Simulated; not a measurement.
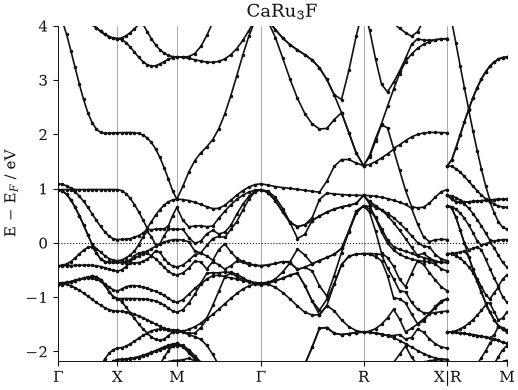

Band structure. Energies are counted from the Fermi level.

> Which Bravais lattice do the labels of the path belong to?

A simple cubic lattice: the path Γ–X–M–Γ–R–X|R–M runs through the special points of its Brillouin zone.

Structure: CaRu₃F, space group Pm-3m (No. 221), 5 atoms in the cell.

Computed with an electronic-structure code: DFT PBE, scalar-relativistic, plane waves, PAW, no spin polarisation, 10×10×10 k mesh, Gaussian smearing of 0.1 eV.

> Is there a gap at the Fermi level?

A metal: bands cross the Fermi level along this path.

> On which lines of the path do bands cross the Fermi level?

Bands cross the Fermi level on every line of the path.

> Which levels at Γ lie nearest to the Fermi level?

At Γ the nearest levels lie 0.42 eV below and 0.98 eV above the Fermi level.

The structure is an invented one, so it need not be a known or stable phase. The electron count is odd and the run has no spin polarisation, so a magnetic state may lie lower.

The PBE single point behind this (5 atoms in its input) took 66 s of wall time on one thread of Intel Xeon Platinum 8259CL (Skylake/Cascade Lake), with a peak memory of 0.54 GiB. The host was shared with other jobs. The program was a development build.
